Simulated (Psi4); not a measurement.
# One shape, several levels: MgNH2F (SMILES [NH2][Mg][F])

We compute a comparison of 6 runs (HF/STO-3G, HF/3-21G, HF/def2-SVP, HF/pcseg-2, BP86/6-311+G**, MP2/cc-pVDZ) of MgNH2F. 

The results are computed with Psi4 1.11.

3 further runs of the same task are left out: 1 that didn't finish, 2 set aside as unsound or not needed.

## Step 1: The molecule

MgNH2F: 5 atoms, total charge 0, spin state singlet. As SMILES, `[NH2][Mg][F]`. The shape is that of a PBE0-D4/def2-TZVP optimisation.

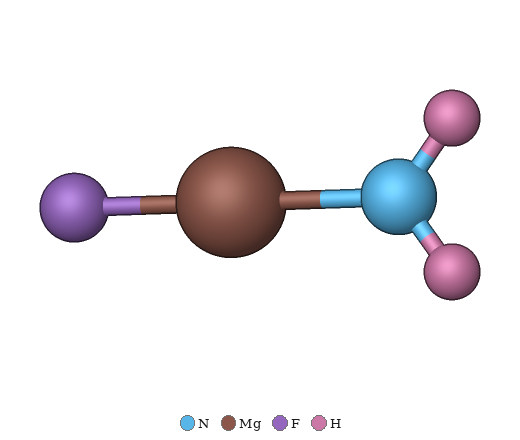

The structure, seen from a chosen angle (nitrogen blue, magnesium brown, fluorine purple, hydrogen pink).

## Step 2: A single-point energy at HF/STO-3G (run 1)

The input, fh2mgn.py:

```python
import psi4

psi4.set_memory('1600 MB')
psi4.set_num_threads(1)
psi4.set_output_file('output.dat', False)

m = psi4.geometry("""
0 1
N     -1.04029423     1.14498506    -0.41366105
Mg     1.26252602    -1.40690110     0.45372324
F      3.41719175    -3.79438109     1.26498267
H     -1.03802656     2.93682337     0.23621577
H     -2.50728862     0.98038991    -1.61949529
units bohr
symmetry c1
no_reorient
no_com
""")

psi4.set_options({
    'basis': 'STO-3G',
    'puream': True,
    'e_convergence': 1e-09,
    'd_convergence': 1e-08,
    'scf_type': 'pk',
})

e_tot, wfn = psi4.energy("hf", return_wfn=True)
print('E =', round(e_tot, 9))
```

Command:

```
$ python fh2mgn.py
```

output.dat:

```text
[...]
  Running in c1 symmetry.
[...]
  Nuclear repulsion =   80.198703884226987
[...]
  Multiplicity = 1
[...]
  Nalpha       = 15
  Nbeta        = 15
[...]
    Number of basis functions: 21
[...]
   @RHF iter   1:  -349.95545837753468   -2.14470e+00   1.80030e-02 DIIS/ADIIS
[...]
   @RHF iter  10:  -350.08619337186451   -5.68434e-13   2.91049e-09 DIIS
[...]
    Orbital Energies [Eh]
    ---------------------
    Doubly Occupied:
       1A    -48.545195     2A    -25.640362     3A    -15.102702
       4A     -3.657344     5A     -2.095927     6A     -2.095856
       7A     -2.095660     8A     -1.269109     9A     -0.937574
      10A     -0.479892    11A     -0.365157    12A     -0.306368
      13A     -0.305080    14A     -0.304218    15A     -0.220670
[...]
  @RHF Final Energy:  -350.08619337186451
   => Energetics <=
    Nuclear Repulsion Energy =             80.1987038842269868
    One-Electron Energy =                -653.7275657367930535
    Two-Electron Energy =                 223.4426684807014851
    Total Energy =                       -350.0861933718645105
[...]
 Multipole Moments:
 ------------------------------------------------------------------------------------
     Multipole            Electronic (a.u.)      Nuclear  (a.u.)        Total (a.u.)
 ------------------------------------------------------------------------------------
 L = 1.  Multiply by 2.5417464519 to convert [e a0] to [Debye]
 Dipole X            :        -35.1951276           35.0776632           -0.1174644
 Dipole Y            :         39.2312099          -39.1001343            0.1310756
 Dipole Z            :        -12.5957363           12.5506160           -0.0451202
 Magnitude           :                                                    0.1816990
[...]
```

On the terminal:

```text
E = -350.086193372
```

Wall time 2.6 s (1 thread of Intel Xeon Platinum 8259CL at 2.50GHz (Skylake/Cascade Lake), shared host); peak memory 0.18 GiB.

## Step 3: Energy and forces at HF/3-21G (run 2)

The input, job.inp:

```
memory 1600 MB

molecule {
  N     -0.550500     0.605900    -0.218900
  Mg     0.668100    -0.744500     0.240100
  F      1.808300    -2.007900     0.669400
  H     -0.549300     1.554100     0.125000
  H     -1.326800     0.518800    -0.857000
  symmetry c1
  no_reorient
  no_com
}

set puream true
set e_convergence 1e-09
set d_convergence 1e-08
set scf_type pk

e, wfn = gradient('hf/3-21G', return_wfn=True)
```

Command:

```
$ psi4 job.inp job.out -n 1
```

job.out:

```text
[...]
  Running in c1 symmetry.
[...]
  Nuclear repulsion =   80.198703888602978
[...]
  Multiplicity = 1
[...]
  Nalpha       = 15
  Nbeta        = 15
[...]
    Number of basis functions: 35
[...]
   @RHF iter   1:  -352.58418291271380   -1.12194e+00   1.84481e-02 DIIS/ADIIS
[...]
   @RHF iter  10:  -352.75281770483264   -5.22959e-12   8.79888e-09 DIIS
[...]
    Orbital Energies [Eh]
    ---------------------
    Doubly Occupied:
       1A    -48.644575     2A    -25.998665     3A    -15.395393
       4A     -3.724162     5A     -2.237745     6A     -2.237162
       7A     -2.235044     8A     -1.401474     9A     -1.045396
      10A     -0.580799    11A     -0.519406    12A     -0.496987
      13A     -0.495115    14A     -0.474227    15A     -0.343768
[...]
  @RHF Final Energy:  -352.75281770483264
   => Energetics <=
    Nuclear Repulsion Energy =             80.1987038886029779
    One-Electron Energy =                -654.2432076409234014
    Two-Electron Energy =                 221.2916860474878149
    Total Energy =                       -352.7528177048326370
[...]
 Multipole Moments:
 ------------------------------------------------------------------------------------
     Multipole            Electronic (a.u.)      Nuclear  (a.u.)        Total (a.u.)
 ------------------------------------------------------------------------------------
 L = 1.  Multiply by 2.5417464519 to convert [e a0] to [Debye]
 Dipole X            :        -35.6870455           35.0776633           -0.6093823
 Dipole Y            :         39.7766871          -39.1001343            0.6765528
 Dipole Z            :        -12.7813717           12.5506161           -0.2307557
 Magnitude           :                                                    0.9393182
[...]
  -Total Gradient:
     Atom            X                  Y                   Z
    ------   -----------------  -----------------  -----------------
       1       -0.001422864349     0.001532103768    -0.000463114965
       2       -0.003652940717     0.004060134942    -0.001385317857
       3        0.007529562014    -0.008341867523     0.002833115927
       4       -0.001083782122     0.001553053591    -0.000316061399
       5       -0.001369974825     0.001196575224    -0.000668621706
[...]
```

Run time: 2.5 s. Hardware: 1 thread of Intel Xeon Platinum 8259CL at 2.50GHz (Skylake/Cascade Lake), shared host; peak memory 0.18 GiB.

## Step 4: The energy at HF/def2-SVP (run 3)

The input, input.json:

```json
{
  "schema_name": "qcschema_input",
  "schema_version": 1,
  "molecule": {
    "schema_name": "qcschema_molecule",
    "schema_version": 2,
    "symbols": ["N", "Mg", "F", "H", "H"],
    "geometry": [-1.04029423, 1.14498506, -0.41366105, 1.26252602, -1.4069011, 0.45372324, 3.41719175, -3.79438109, 1.26498267, -1.03802656, 2.93682337, 0.23621577, -2.50728862, 0.98038991, -1.61949529],
    "molecular_charge": 0,
    "molecular_multiplicity": 1,
    "fix_symmetry": "c1",
    "fix_com": true,
    "fix_orientation": true
  },
  "driver": "energy",
  "model": {
    "method": "hf",
    "basis": "def2-SVP"
  },
  "keywords": {
    "puream": true,
    "e_convergence": 1e-09,
    "d_convergence": 1e-08,
    "scf_type": "pk",
    "scf_properties": ["LOWDIN_CHARGES", "DIPOLE", "MAYER_INDICES"]
  }
}
```

Command:

```
$ psi4 --qcschema input.json -n 1 --memory 1600MB
```

stdout:

```text
[...]
  Running in c1 symmetry.
[...]
  Nuclear repulsion =   80.198703884226987
[...]
  Multiplicity = 1
[...]
  Nalpha       = 15
  Nbeta        = 15
[...]
    Number of basis functions: 56
[...]
   @RHF iter   1:  -354.34677765592608   -1.07735e+00   1.21406e-02 DIIS/ADIIS
[...]
   @RHF iter  11:  -354.54856148437892   -1.93268e-12   3.17993e-09 DIIS
[...]
    Orbital Energies [Eh]
    ---------------------
    Doubly Occupied:
       1A    -49.038367     2A    -26.180808     3A    -15.501729
       4A     -3.785367     5A     -2.308878     6A     -2.308085
       7A     -2.307898     8A     -1.425602     9A     -1.051660
      10A     -0.600804    11A     -0.576761    12A     -0.548323
      13A     -0.548166    14A     -0.500310    15A     -0.364444
[...]
  @RHF Final Energy:  -354.54856148437892
   => Energetics <=
    Nuclear Repulsion Energy =             80.1987038842269868
    One-Electron Energy =                -655.4001309028836886
    Two-Electron Energy =                 220.6528655342777370
    Total Energy =                       -354.5485614843789222
[...]
 Multipole Moments:
 ------------------------------------------------------------------------------------
     Multipole            Electronic (a.u.)      Nuclear  (a.u.)        Total (a.u.)
 ------------------------------------------------------------------------------------
 L = 1.  Multiply by 2.5417464519 to convert [e a0] to [Debye]
 Dipole X            :        -35.6894540           35.0776632           -0.6117908
 Dipole Y            :         39.7789503          -39.1001343            0.6788160
 Dipole Z            :        -12.7818617           12.5506160           -0.2312456
 Magnitude           :                                                    0.9426312
[...]
```

The result, in JSON:

```text
{
 "driver": "energy",
 "model": {
  "method": "hf",
  "basis": "def2-SVP"
 },
 "success": true,
 "return_result": -354.5485614843789,
 "properties": {
  "calcinfo_nbasis": 56,
  "calcinfo_nmo": 56,
  "calcinfo_nalpha": 15,
  "calcinfo_nbeta": 15,
  "calcinfo_natom": 5,
  "nuclear_repulsion_energy": 80.19870388422699,
  "return_energy": -354.5485614843789,
  "scf_one_electron_energy": -655.4001309028837,
  "scf_two_electron_energy": 220.65286553427774,
  "scf_dipole_moment": [-0.611790787226596, 0.678815963101087, -0.23124562096119838],
  "scf_total_energy": -354.5485614843789,
  "scf_iterations": 11
 }
}
```

Run time: 2.8 s. Hardware: 1 thread of Intel Xeon Platinum 8259CL at 2.50GHz (Skylake/Cascade Lake), shared host; peak memory 0.2 GiB.

Runs 4 to 5 aren't shown in full; the table further down has their settings and results.

## Step 5: The energy at MP2/cc-pVDZ (run 6)

The input, fh2mgn.json:

```json
{
 "schema_name": "qcschema_input",
 "schema_version": 1,
 "molecule": {
  "schema_name": "qcschema_molecule",
  "schema_version": 2,
  "symbols": ["N", "Mg", "F", "H", "H"],
  "geometry": [-1.04029423, 1.14498506, -0.41366105, 1.26252602, -1.4069011, 0.45372324, 3.41719175, -3.79438109, 1.26498267, -1.03802656, 2.93682337, 0.23621577, -2.50728862, 0.98038991, -1.61949529],
  "molecular_charge": 0,
  "molecular_multiplicity": 1,
  "fix_symmetry": "c1"
 },
 "driver": "energy",
 "model": {
  "method": "mp2",
  "basis": "cc-pVDZ"
 },
 "keywords": {
  "puream": true,
  "e_convergence": 1e-09,
  "d_convergence": 1e-08,
  "scf_type": "pk",
  "num_frozen_docc": 3,
  "mp2_type": "conv"
 }
}
```

Command:

```
$ psi4 --qcschema fh2mgn.json -n 1 --memory 1600MB
```

stdout:

```text
[...]
  Running in c1 symmetry.
[...]
  Nuclear repulsion =   80.198703884226987
[...]
  Multiplicity = 1
[...]
  Nalpha       = 15
  Nbeta        = 15
[...]
    Number of basis functions: 56
[...]
   @RHF iter   1:  -354.54019137571930   -1.09851e+00   1.23963e-02 DIIS/ADIIS
[...]
   @RHF iter  11:  -354.74652652942916   -1.08002e-12   3.01221e-09 DIIS
[...]
    Orbital Energies [Eh]
    ---------------------
    Doubly Occupied:
       1A    -49.024365     2A    -26.180507     3A    -15.495651
       4A     -3.769157     5A     -2.290919     6A     -2.290081
       7A     -2.288626     8A     -1.447334     9A     -1.059920
      10A     -0.592934    11A     -0.564608    12A     -0.538379
      13A     -0.537927    14A     -0.491156    15A     -0.357934
[...]
  @RHF Final Energy:  -354.74652652942916
   => Energetics <=
    Nuclear Repulsion Energy =             80.1987038842269868
    One-Electron Energy =                -656.0314648492849301
    Two-Electron Energy =                 221.0862344356287394
    Total Energy =                       -354.7465265294291612
[...]
 Multipole Moments:
 ------------------------------------------------------------------------------------
     Multipole            Electronic (a.u.)      Nuclear  (a.u.)        Total (a.u.)
 ------------------------------------------------------------------------------------
 L = 1.  Multiply by 2.5417464519 to convert [e a0] to [Debye]
 Dipole X            :          3.5179568           -4.1052445           -0.5872877
 Dipole Y            :         -3.8995240            4.5511019            0.6515779
 Dipole Z            :          1.3262227           -1.5481495           -0.2219268
 Magnitude           :                                                    0.9048271
[...]
	SCS-MP2 Total Energy (a.u.)        :  -355.13808477599332
	SOS-MP2 Total Energy (a.u.)        :  -355.10310518710810
	SCSN-MP2 Total Energy (a.u.)       :  -354.93121875874306
[...]
	SOS-PI-MP2 Total Energy (a.u.)     :  -355.16253496338794
[...]
	MP2 Total Energy (a.u.)            :  -355.14861417748392
[...]
```

The result, in JSON:

```text
{
 "driver": "energy",
 "model": {
  "method": "mp2",
  "basis": "cc-pVDZ"
 },
 "success": true,
 "return_result": -355.1486141774839,
 "properties": {
  "calcinfo_nbasis": 56,
  "calcinfo_nmo": 56,
  "calcinfo_nalpha": 15,
  "calcinfo_nbeta": 15,
  "calcinfo_natom": 5,
  "nuclear_repulsion_energy": 80.19870388422699,
  "return_energy": -355.1486141774839,
  "scf_one_electron_energy": -656.0314648492849,
  "scf_two_electron_energy": 221.08623443562874,
  "scf_dipole_moment": [-0.587287675839899, 0.6515778953770788, -0.2219268072587357],
  "scf_total_energy": -354.74652652942916,
  "scf_iterations": 11,
  "mp2_same_spin_correlation_energy": -0.10493876665565062,
  "mp2_opposite_spin_correlation_energy": -0.29714888139912315,
  "mp2_singles_energy": 0.0,
  "mp2_doubles_energy": -0.40208764805477376,
  "mp2_correlation_energy": -0.40208764805475994,
  "mp2_total_energy": -355.1486141774839
 }
}
```

Run time: 6.9 s. Hardware: 1 thread of Intel Xeon Platinum 8259CL at 2.50GHz (Skylake/Cascade Lake), shared host; peak memory 0.34 GiB.

## Step 6: The series

```csv
run,level,task,integration grid,energy (Eh),dipole moment (D),HOMO energy (eV),LUMO energy (eV),wall time
1,HF/STO-3G,energy,–,-350.086193,0.46,-6.00,11.11,2.6 s
2,HF/3-21G,gradient,–,-352.752818,2.39,-9.35,1.75,2.5 s
3,HF/def2-SVP,energy,–,-354.548561,2.40,-9.92,0.93,2.8 s
4,HF/pcseg-2,energy,–,-354.802632,2.15,-9.94,0.96,5.7 s
5,BP86/6-311+G**,energy,99 radial × 590 angular,-356.028676,2.16,-5.41,-1.94,11 s
6,MP2/cc-pVDZ,energy,–,-355.148614,–,-9.74,1.22,6.9 s
```

## Step 7: Results

```
                                          quantity          value
                               run 6: total energy  -355.14861 Eh
        run 6: HOMO energy (Hartree–Fock orbitals)       -9.74 eV
        run 6: LUMO energy (Hartree–Fock orbitals)        1.22 eV
      run 6: HOMO–LUMO gap (Hartree–Fock orbitals)       10.96 eV
run 6: correlation energy (3 core orbitals frozen)     -402.1 mEh
```

In words: Over runs 1, 2, 3, 4, 5 the dipole moment (its size) runs from 0.46 D (HF/STO-3G) to 2.40 D (HF/def2-SVP). Over runs 1, 2, 3, 4, 5 the HOMO–LUMO gap runs from 3.47 eV (BP86/6-311+G**) to 17.12 eV (HF/STO-3G). The two ends differ in method and basis. In run 1 the basis is minimal, so the values are rough. All runs together took 32 s, the longest 11 s.
